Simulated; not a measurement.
## Optical response of LiHClF (model structure)

Aim: the dielectric function of LiHClF (model structure), and the optical constants that follow from it. The structure is a model built here, which may or may not match a known phase. It was built so: 1 of the 2 F atoms of the cell replaced by Cl in the R-3m structure of LiHF2.

Calculated with an electronic-structure code; DFT, PBE, plane-wave PAW, default files, scalar-relativistic, independent-particle optical response without local fields.

### 1. Set-up

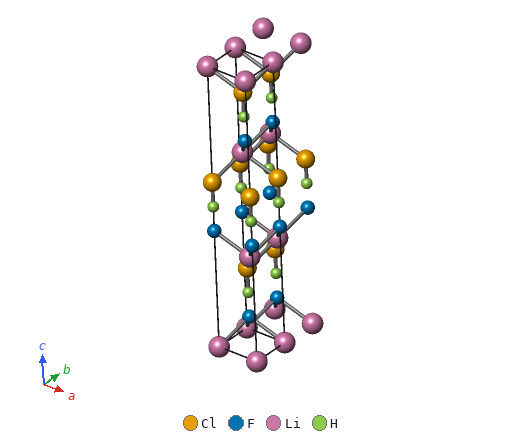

The starting structure, seen slightly off an axis (chlorine orange, fluorine blue, lithium pink, hydrogen green). 1×2×1 cells are drawn. This picture shows the conventional cell, with its axes. Bonds to atoms that aren't drawn are left out. Some periodic images of atoms are drawn too.

### 2. Relaxation

Spectra hang on bond lengths, so the cell is first brought to its minimum.

This step: DFT, PBE, plane-wave PAW, default files, scalar-relativistic, relaxation.

The input, input.yaml:

```yaml
crystal:
  lattice:
    - [1.68461302, 0.97261178, 5.01449419]
    - [-1.68461302, 0.97261178, 5.01449419]
    - [0.0, -1.94522356, 5.01449419]
  atoms:
    - { symbol: Cl, position: [0.58669812, 0.58669812, 0.58669812] }
    - { symbol: F, position: [0.41330188, 0.41330188, 0.41330188] }
    - { symbol: Li, position: [0.0, 0.0, 0.0] }
    - { symbol: H, position: [0.5, 0.5, 0.5] }
kpoints:
  mp_grid: { grid: [8, 8, 8] }
scf:
  occupations: { method: fermi_dirac, width: 0.05 }
hamiltonian:
  xc: pbe
  pseudopotentials: { kind: paw }
output:
  forces: true
  stress: true
relax:
  f_tol: 0.02
  max_steps: 50
  cell: {}
```

Launch:

```bash
dft run input.yaml --threads 2 --pin off --max-ram 5120MiB --backend cpu --events-out ev --progress --plain --runs-dir out
```

Numbers of over 12 decimals in the logs are rounded to 6 here.

The program printed:

```text
basis.fft_grid_basis auto: the FFT boxes are laid along the combinations [[1, 0, -1], [0, 1, -1], [0, 0, 1]] of the cell's own vectors, 3.369, 3.369 and 5.379 Å long. The dense box has 24×24×36 points. Along the cell's own vectors, as sized, it would have 36×36×36, 2.25 times as many. Of the 6 symmetry operations that the crystal satisfies within crystal.symmetry.tolerance (time reversal apart; of a slab, those that  [...]
Engine: dft, aarch64-unknown-linux-gnu
Pseudopotentials: kind: paw
Pseudopotential: Cl, paw, valence charge 7, recommended cutoff 420 eV (normal), Cl.paw
Pseudopotential: F, paw, valence charge 7, recommended cutoff 420 eV (normal), F.paw
Pseudopotential: Li, paw, valence charge 3, recommended cutoff 420 eV (normal), Li.paw
Pseudopotential: H, paw, valence charge 1, recommended cutoff 420 eV (normal), H.paw
Functional definition: PBE
  parameter kappa = 0.804
  parameter beta = 0.066725
  exchange = pbe_x(kappa = kappa, mu = beta*pi^2/3)
  correlation = pbe_c(beta = beta)
Crystal: 4 atoms, lattice volume = 49.297 Å³
Basis set: ecut = 420 eV, 953 PW (Γ), FFT grids on a1−a3, a2−a3, a3, exchange–correlation on 48×48×72 points (8 copies of the dense FFT grid, shifted against one another)
Bands: 13, of which v1, the nominal top of the filled ones, is band 9 counted from 1 (8 counted from 0)
Symmetry: 6 space group operations
Space group: R3m (ITA 160), of the structure as read, at distance tolerance 3.7e-5 Å
k-points: 65 of 512 (time reversal used)
Non-local potential: Cl, projectors of the file, l = 0: 2, l = 1: 2, l = 2: 2
Non-local potential: F, projectors of the file, l = 0: 2, l = 1: 2, l = 2: 1
Non-local potential: Li, projectors of the file, l = 0: 3, l = 1: 2, l = 2: 1
Non-local potential: H, projectors of the file, l = 0: 2, l = 1: 1
PAW form: soft (Blöchl's): semilocal exchange-correlation on the pseudo side does not see the compensation charge
PAW one-centre angular grid: Cl, 110 points (default); XC on 64 Gauss nodes
PAW one-centre angular grid: F, 110 points (default); XC on 64 Gauss nodes
PAW one-centre angular grid: Li, 110 points (default); XC on 64 Gauss nodes
PAW one-centre angular grid: H, 110 points (default); XC on 64 Gauss nodes
Initial density: superposition of atomic densities (neutral atoms: chi_scale 0, normalization atom), corrected by the library's trained network
Initial wavefunctions: pseudopotential atomic-orbital guess
Functional: x = pbe(κ = 0.804, μ = 0.219515), c = pbe(β = 0.066725)
SCF iter   1: F=—  HF=-2111.659113 eV  |F-HF|=—  |Δ(HF+E_count)|=         —  Δρ=3.33e-3  dr2=4.93e-3  ethr=1.77e-3  ⟨swp⟩=6.4  Hψ=5221  notcnv=0
preconditioner: auto → none  [insulator: Δε(μ)=6.691 eV  Ē_g=15.882 eV  σ=0.050 eV  W_gap=1.00  n_scr=8 (ndim 8)  ℏωp=21.2 eV  f_vac=0.087  D(μ)=0.00/eV (n_scr^D=0)  ε∞_Penn≈2.8]
SCF iter   2: F=—  HF=-2111.656954 eV  |F-HF|=—  |Δ(HF+E_count)|=   2.16e-3  Δρ=1.78e-3  dr2=8.49e-4  ethr=2.74e-5  ⟨swp⟩=2.4  Hψ=1969  notcnv=0
SCF iter   3: F=—  HF=-2111.656866 eV  |F-HF|=—  |Δ(HF+E_count)|=   8.79e-5  Δρ=7.63e-4  dr2=1.54e-4  ethr=4.71e-6  ⟨swp⟩=2.2  Hψ=1368  notcnv=0
SCF iter   4: F=—  HF=-2111.656911 eV  |F-HF|=—  |Δ(HF+E_count)|=   4.48e-5  Δρ=3.17e-4  dr2=3.58e-5  ethr=8.55e-7  ⟨swp⟩=2.5  Hψ=1277  notcnv=0
SCF iter   5: F=—  HF=-2111.656992 eV  |F-HF|=—  |Δ(HF+E_count)|=   8.09e-5  Δρ=8.45e-5  dr2=1.62e-6  ethr=1.99e-7  ⟨swp⟩=2.0  Hψ=1234  notcnv=0
SCF iter   6: F=—  HF=-2111.656995 eV  |F-HF|=—  |Δ(HF+E_count)|=   2.77e-6  Δρ=2.21e-5  dr2=1.72e-7  ethr=9.01e-9  ⟨swp⟩=2.1  Hψ=1277  notcnv=0
SCF iter   7: F=-2111.656995 eV  HF=-2111.656995 eV  |F-HF|=1.48e-9  |Δ(HF+E_count)|=   2.26e-7  Δρ=4.62e-6  dr2=8.98e-9  ethr=5.56e-10  ⟨swp⟩=4.6  Hψ=2793  notcnv=0
SCF 1 converged in 7 iterations: F = -2111.656995 eV  dr2 = 8.98e-9
  greatest PAW one-centre occupation: 1.000 electrons in one spin orbital (limit 2), on the Li atom at site 2 (counted from 0), in its partial waves of l = 0
relax step   1: F+E_penalty+E_count = -2111.65699495 eV  Δ(F+E_penalty+E_count) = +0.000e0 eV  max|allowed force component| = 3.599e0 eV/Å  Δτ_max = 0.0000 Å  P = +8.630 GPa  Ω = 49.297 Å³  (7 SCF iters, dr2 threshold 1.00e-7 eV, accepted)
Crystal: 4 atoms, lattice volume = 51.763 Å³
Basis set: ecut = 420 eV, 1001 PW (Γ), FFT grids on a1−a3, a2−a3, a3, exchange–correlation on 48×48×72 points (8 copies of the dense FFT grid, shifted against one another)
Initial density: handed on by an earlier stage of this run
Initial wavefunctions: those handed on with the density
iter 1 solved again at ethr=1.93e-4 eV; its pass at ethr=3.10e-3 eV (dr2=3.47e-2 eV) is discarded
SCF iter   1: F=—  HF=-2111.983804 eV  |F-HF|=—  |Δ(HF+E_count)|=         —  Δρ=1.56e-2  dr2=3.47e-2  ethr=1.93e-4  ⟨swp⟩=1.0  Hψ=6373  notcnv=0
preconditioner: auto → none  [insulator: Δε(μ)=6.220 eV  Ē_g=15.786 eV  σ=0.050 eV  W_gap=1.00  n_scr=14 (ndim 8)  ℏωp=20.6 eV  f_vac=0.113  D(μ)=0.00/eV (n_scr^D=0)  ε∞_Penn≈2.7]
SCF iter   2: F=—  HF=-2111.992223 eV  |F-HF|=—  |Δ(HF+E_count)|=   8.42e-3  Δρ=7.47e-3  dr2=7.54e-3  ethr=1.93e-4  ⟨swp⟩=2.0  Hψ=1105  notcnv=0
SCF iter   3: F=—  HF=-2111.996732 eV  |F-HF|=—  |Δ(HF+E_count)|=   4.51e-3  Δρ=2.84e-3  dr2=2.55e-3  ethr=4.19e-5  ⟨swp⟩=2.0  Hψ=1484  notcnv=0
SCF iter   4: F=—  HF=-2111.996046 eV  |F-HF|=—  |Δ(HF+E_count)|=   6.86e-4  Δρ=3.87e-4  dr2=4.12e-5  ethr=1.42e-5  ⟨swp⟩=2.2  Hψ=1248  notcnv=0
SCF iter   5: F=—  HF=-2111.996065 eV  |F-HF|=—  |Δ(HF+E_count)|=   1.87e-5  Δρ=1.09e-4  dr2=3.29e-6  ethr=2.29e-7  ⟨swp⟩=2.5  Hψ=1268  notcnv=0
SCF iter   6: F=-2111.996066 eV  HF=-2111.996066 eV  |F-HF|=8.29e-8  |Δ(HF+E_count)|=   1.22e-6  Δρ=1.84e-5  dr2=1.82e-7  ethr=2.22e-9  ⟨swp⟩=5.0  Hψ=3166  notcnv=0
SCF 2 converged in 6 iterations: F = -2111.996066 eV  dr2 = 1.82e-7
relax step   2: F+E_penalty+E_count = -2111.99606596 eV  Δ(F+E_penalty+E_count) = -3.391e-1 eV  max|allowed force component| = 2.037e0 eV/Å  Δτ_max = 0.1199 Å  P = +3.962 GPa  Ω = 51.763 Å³  energy of the carried Pulay correction = -4.187e-3 eV  (6 SCF iters, dr2 threshold 4.00e-7 eV, accepted)
Crystal: 4 atoms, lattice volume = 54.194 Å³
Basis set: ecut = 420 eV, 1037 PW (Γ), FFT grids on a1−a3, a2−a3, a3, exchange–correlation on 48×48×72 points (8 copies of the dense FFT grid, shifted against one another)
iter 1 solved again at ethr=2.42e-4 eV; its pass at ethr=3.10e-3 eV (dr2=4.35e-2 eV) is discarded
SCF iter   1: F=—  HF=-2112.163554 eV  |F-HF|=—  |Δ(HF+E_count)|=         —  Δρ=1.07e-2  dr2=4.35e-2  ethr=2.42e-4  ⟨swp⟩=1.0  Hψ=5972  notcnv=0
[...]
relax step   7: F+E_penalty+E_count = -2112.28929920 eV  Δ(F+E_penalty+E_count) = -3.751e-2 eV  max|allowed force component| = 3.340e-1 eV/Å  Δτ_max = 0.0411 Å  P = +0.428 GPa  Ω = 53.941 Å³  energy of the carried Pulay correction = -7.720e-3 eV  (9 SCF iters, accepted)
relax step   8: F+E_penalty+E_count = -2112.34666450 eV  Δ(F+E_penalty+E_count) = -5.737e-2 eV  max|allowed force component| = 1.905e-1 eV/Å  Δτ_max = 0.0978 Å  P = +1.086 GPa  Ω = 54.963 Å³  energy of the carried Pulay correction = -9.327e-3 eV  (7 SCF iters, dr2 threshold 4.00e-7 eV, accepted)
relax step   9: F+E_penalty+E_count = -2112.35453890 eV  Δ(F+E_penalty+E_count) = -7.874e-3 eV  max|allowed force component| = 7.810e-1 eV/Å  Δτ_max = 0.0912 Å  P = +1.166 GPa  Ω = 57.134 Å³  energy of the carried Pulay correction = -1.264e-2 eV  (6 SCF iters, dr2 threshold 4.00e-7 eV, accepted)
relax step  10: F+E_penalty+E_count = -2112.36397973 eV  Δ(F+E_penalty+E_count) = -9.441e-3 eV  max|allowed force component| = 6.903e-2 eV/Å  Δτ_max = 0.0224 Å  P = -0.034 GPa  Ω = 57.646 Å³  energy of the carried Pulay correction = -1.340e-2 eV  (6 SCF iters, dr2 threshold 4.00e-7 eV, accepted)
relax step  11: F+E_penalty+E_count = -2112.36412640 eV  Δ(F+E_penalty+E_count) = -1.467e-4 eV  max|allowed force component| = 4.512e-2 eV/Å  Δτ_max = 0.0163 Å  P = -0.029 GPa  Ω = 57.770 Å³  energy of the carried Pulay correction = -1.358e-2 eV  (5 SCF iters, dr2 threshold 2.98e-7 eV, accepted)
relax step  12: F+E_penalty+E_count = -2112.36439029 eV  Δ(F+E_penalty+E_count) = -2.639e-4 eV  max|allowed force component| = 3.331e-3 eV/Å  Δτ_max = 0.0054 Å  P = -0.001 GPa  Ω = 57.738 Å³  energy of the carried Pulay correction = -1.354e-2 eV  (5 SCF iters, dr2 threshold 1.27e-7 eV, accepted)
relax step  13: F+E_penalty+E_count = -2112.40484191 eV  Δ(F+E_penalty+E_count) = -4.045e-2 eV  max|allowed force component| = 1.517e-2 eV/Å  Δτ_max = 0.0000 Å  P = +1.078 GPa  Ω = 57.738 Å³  stress off target by 1.25e0 GPa  SCF on the basis re-selected at this cell (its energy is not comparable with the rows above)  (8 SCF iters)
relax step  14: F+E_penalty+E_count = -2112.40954262 eV  Δ(F+E_penalty+E_count) = -4.701e-3 eV  max|allowed force component| = 8.873e-2 eV/Å  Δτ_max = 0.0066 Å  P = +0.346 GPa  Ω = 59.281 Å³  energy of the carried Pulay correction = -2.877e-3 eV  (5 SCF iters, dr2 threshold 4.00e-7 eV, accepted)
relax step  15: F+E_penalty+E_count = -2112.41098488 eV  Δ(F+E_penalty+E_count) = -1.442e-3 eV  max|allowed force component| = 4.513e-2 eV/Å  Δτ_max = 0.0454 Å  P = +0.063 GPa  Ω = 61.463 Å³  energy of the carried Pulay correction = -8.265e-3 eV  (5 SCF iters, dr2 threshold 4.00e-7 eV, accepted)
relax step  16: F+E_penalty+E_count = -2112.41012942 eV  Δ(F+E_penalty+E_count) = +8.555e-4 eV  max|allowed force component| = 4.984e-3 eV/Å  Δτ_max = 0.0120 Å  P = -0.007 GPa  Ω = 61.866 Å³  energy of the carried Pulay correction = -9.444e-3 eV  (5 SCF iters, dr2 threshold 1.27e-7 eV, accepted)
relax step  17: F+E_penalty+E_count = -2112.42102098 eV  Δ(F+E_penalty+E_count) = -1.089e-2 eV  max|allowed force component| = 6.257e-3 eV/Å  Δτ_max = 0.0000 Å  P = +0.071 GPa  Ω = 61.866 Å³  stress off target by 1.28e-1 GPa  SCF on the basis re-selected at this cell (its energy is not comparable with the rows above)  (7 SCF iters)
relax step  18: F+E_penalty+E_count = -2112.42031501 eV  Δ(F+E_penalty+E_count) = +7.060e-4 eV  max|allowed force component| = 6.531e-2 eV/Å  Δτ_max = 0.0103 Å  P = +0.080 GPa  Ω = 62.372 Å³  energy of the carried Pulay correction = -8.828e-4 eV  (5 SCF iters, dr2 threshold 4.13e-8 eV, accepted)
relax step  19: F+E_penalty+E_count = -2112.42035112 eV  Δ(F+E_penalty+E_count) = -3.611e-5 eV  max|allowed force component| = 3.866e-3 eV/Å  Δτ_max = 0.0009 Å  P = -0.006 GPa  Ω = 62.396 Å³  energy of the carried Pulay correction = -9.157e-4 eV  (4 SCF iters, dr2 threshold 2.67e-7 eV, accepted)
iter 1 solved again at ethr=4.34e-8 eV; its pass at ethr=3.10e-3 eV (dr2=7.80e-6 eV) is discarded
SCF iter   1: F=—  HF=-2112.421160 eV  |F-HF|=—  |Δ(HF+E_count)|=         —  Δρ=8.30e-5  dr2=5.07e-7  ethr=4.34e-8  ⟨swp⟩=3.4  Hψ=7342  notcnv=0
preconditioner: auto → none  [insulator: Δε(μ)=5.216 eV  Ē_g=13.417 eV  σ=0.050 eV  W_gap=1.00  n_scr=14 (ndim 8)  ℏωp=17.6 eV  f_vac=0.158  D(μ)=0.00/eV (n_scr^D=0)  ε∞_Penn≈2.7]
SCF iter   2: F=—  HF=-2112.421265 eV  |F-HF|=—  |Δ(HF+E_count)|=   1.05e-4  Δρ=3.75e-5  dr2=1.74e-7  ethr=2.82e-9  ⟨swp⟩=2.0  Hψ=1423  notcnv=0
SCF iter   3: F=—  HF=-2112.421284 eV  |F-HF|=—  |Δ(HF+E_count)|=   1.86e-5  Δρ=2.03e-5  dr2=2.45e-8  ethr=9.69e-10  ⟨swp⟩=2.0  Hψ=1171  notcnv=0
SCF iter   4: F=—  HF=-2112.421291 eV  |F-HF|=—  |Δ(HF+E_count)|=   7.03e-6  Δρ=1.22e-6  dr2=1.88e-10  ethr=1.36e-10  ⟨swp⟩=2.0  Hψ=1313  notcnv=0
SCF iter   5: F=-2112.421291 eV  HF=-2112.421291 eV  |F-HF|=8.47e-10  |Δ(HF+E_count)|=   2.06e-8  Δρ=3.16e-7  dr2=2.12e-11  ethr=1.00e-12  ⟨swp⟩=5.0  Hψ=2914  notcnv=0
SCF 20 converged in 5 iterations: F = -2112.421291 eV  dr2 = 2.12e-11
relax step  20: F+E_penalty+E_count = -2112.42129059 eV  Δ(F+E_penalty+E_count) = -9.395e-4 eV  max|allowed force component| = 4.233e-3 eV/Å  Δτ_max = 0.0000 Å  P = +0.000 GPa  Ω = 62.396 Å³  stress off target by 3.13e-2 GPa  SCF on the basis re-selected at this cell (its energy is not comparable with the rows above)  (5 SCF iters)
basis re-selected at this cell: Δ(F+E_penalty+E_count) = -9.395e-4 eV, ΔP = +0.006 GPa vs the last step (what re-selecting the basis moved, of the pressure what is left beyond the Pulay correction that the steps carried, after the strain that the cell walked since its last selection, with what the two solves' SCF thresholds leave and, on support functions, any second-order correction that the steps lacked; it is no m [...]
SCF converged after 5 iterations
Free energy (F): -2112.421291 eV
Harris-Foulkes:  -2112.421291 eV  (|F-HF|=8.47e-10)
Internal energy: -2112.421291 eV  (E = F + TS)
E sigma→0 (E₀):  -2112.421291 eV
Fermi energy:    2.085032 eV
--- Per-component energies (eV) ---
  E_band       = -201.218483
  E_kinetic    = 402.385766
  E_local      = -1182.219321  (includes V_loc(G=0)·N_el)
  E_nonlocal   = 70.161085
  E_hartree    = 417.247201
  E_xc         = -206.538286
  E_vxc        = -249.555323  (∫ρ·V_xc dr)
  E_paw        = -881.516774  (= ΣΔE_a)
  E_vpaw       = -76.486230  (= ΣTr[D̂ρ^β])
  E_aug_tail   = 0.001154  (compensation charges beyond the density's cutoff)
  E_ewald      = -731.942115
  E_smearing   = -0.000000  (= −TS)
  E_closure    = -0.000000  (closes the sum)
  Σ components = -2112.421291   (vs F -2112.421291, Δ=0.00e0)
--- Forces (eV/Å), atoms counted from 1 ---
  atom   1  Cl     0.00000000     0.00000000    -0.00271571
  atom   2  F      0.00000000    -0.00000000     0.00423335
  atom   3  Li     0.00000000     0.00000000     0.00056301
  atom   4  H      0.00000000    -0.00000000    -0.00207750
  max |Σ_I F_I| component: 3.15e-6 eV/Å
--- Stress (GPa, compression-positive) ---
        0.016017       0.000000      -0.000000
        0.000000       0.016017       0.000000
       -0.000000       0.000000      -0.031296
  P = ⅓ Tr σ = 0.0002 GPa (0.002 kbar)
--- Relaxed structure (17 steps of the walk, 16 accepted, 3 SCFs on fresh bases) ---
  F+E_penalty+E_count = -2112.42129059 eV   max|allowed force component| = 4.233e-3 eV/Å   (the final SCF, on the basis selected at the relaxed cell)
  cell:  # Å, volume = 62.3957 Å³
    - [1.853455, 1.070092, 5.243248]
    - [-1.853455, 1.070092, 5.243248]
    - [0, -2.140185, 5.243248]
  atoms:
    - { symbol: Cl, position: [0.598672, 0.598672, 0.598672] }
    - { symbol: F, position: [0.418776, 0.418776, 0.418776] }
    - { symbol: Li, position: [0.000341355, 0.000341355, 0.000341355] }
    - { symbol: H, position: [0.482211, 0.482211, 0.482211] }
```

The job ended after 34 s (2 threads of Arm Neoverse V2, shared host; peak memory 0.38 GiB).

Relaxation path:

```tsv
step	energy less that of the first step (eV)	largest force component (eV/Å)	pressure (GPa)	volume (Å³)
1	0.0000	3.5989	8.63	49.30
2	-0.3391	2.0370	3.96	51.76
3	-0.5068	1.1088	0.11	54.19
4	-0.5633	0.6265	0.13	53.85
5	-0.5948	0.6065	0.81	53.71
6	-0.5678	2.5489	4.26	54.13
7	-0.6323	0.3340	0.43	53.94
8	-0.6897	0.1905	1.09	54.96
9	-0.6975	0.7810	1.17	57.13
10	-0.7070	0.0690	-0.03	57.65
11	-0.7071	0.0451	-0.03	57.77
12	-0.7074	0.0033	0.00	57.74
13*	-0.7478	0.0152	1.08	57.74
14	-0.7525	0.0887	0.35	59.28
15	-0.7540	0.0451	0.06	61.46
16	-0.7531	0.0050	-0.01	61.87
17*	-0.7640	0.0063	0.07	61.87
18	-0.7633	0.0653	0.08	62.37
19	-0.7634	0.0039	-0.01	62.40
20*	-0.7643	0.0042	0.00	62.40
```

Relaxation steps marked * repeat the geometry before them on a plane-wave basis chosen anew for their cell, so energy and pressure can jump there. Relaxation step 6 was tried and not accepted.

The run keeps the 6 symmetry operations that it works with, so distortions that break them were not tested.

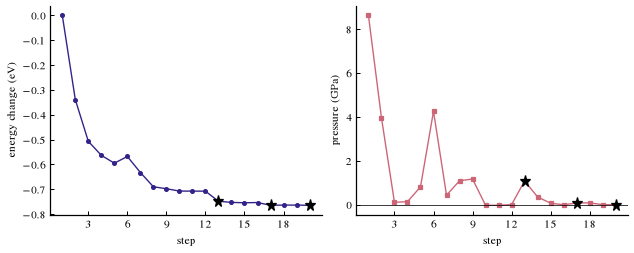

Energy and pressure along the relaxation. Stars mark steps on a basis chosen anew.

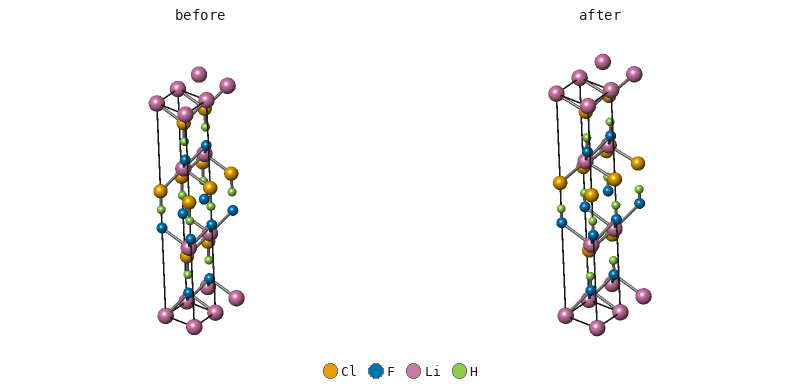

The structure before and after the relaxation, drawn at the same scale. Bonds to atoms that aren't drawn are left out.

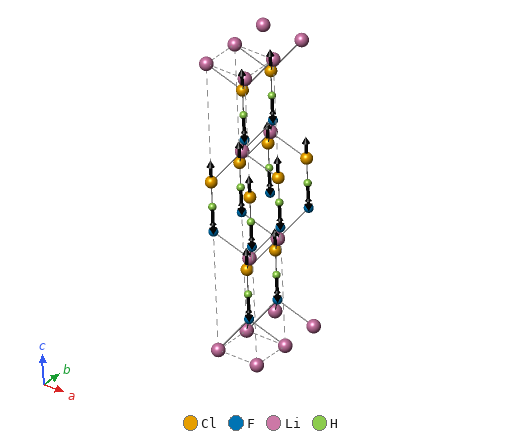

Displacements in the relaxation, exaggerated, measured against the changing cell; the longest in the cell stands for 0.28 Å. Bonds to atoms that aren't drawn are left out. 1×2×1 conventional cells are drawn. Some periodic images of atoms are drawn too.

```tsv
conventional cell, symmetrised	before	after	change
a (Å)	3.369	3.707	+10.0 %
b (Å)	3.369	3.707	+10.0 %
c (Å)	15.043	15.730	+4.6 %
volume (Å³/atom)	12.32	15.60	+26.6 %
```

The atoms that moved most (Å, as changes of fractional coordinates times the final cell):

```tsv
atom	dx	dy	dz	length
H4	0.000	0.000	-0.280	0.280
Cl1	0.000	0.000	0.188	0.188
F2	0.000	0.000	0.086	0.086
Li3	0.000	0.000	0.005	0.005
```

The relaxed structure:

```cif
data_structure
_symmetry_space_group_name_H-M 'P 1'
_symmetry_Int_Tables_number 1
_cell_length_a 5.6632
_cell_length_b 5.6632
_cell_length_c 5.6632
_cell_angle_alpha 38.207
_cell_angle_beta 38.207
_cell_angle_gamma 38.207
_cell_volume 62.40
loop_
_atom_site_label
_atom_site_type_symbol
_atom_site_fract_x
_atom_site_fract_y
_atom_site_fract_z
_atom_site_occupancy
Cl1 Cl 0.59867 0.59867 0.59867 1
F2 F 0.41878 0.41878 0.41878 1
Li3 Li 0.00034 0.00034 0.00034 1
H4 H 0.48221 0.48221 0.48221 1
```

The relaxation ends with a largest force component of 0.0042 eV/Å and a pressure of 0.00 GPa.

(Part 1 of 3 ends here.)

[Logs are printed without paths, hosts, clocks, repeated set-up lines and the standing remarks that a program may print on its own settings, such as how far it seeks lower states.]

[Hosts, paths, dates, database ids (printed as entryN), source tags and the programs' standing remarks are cut or masked in the printed files.]
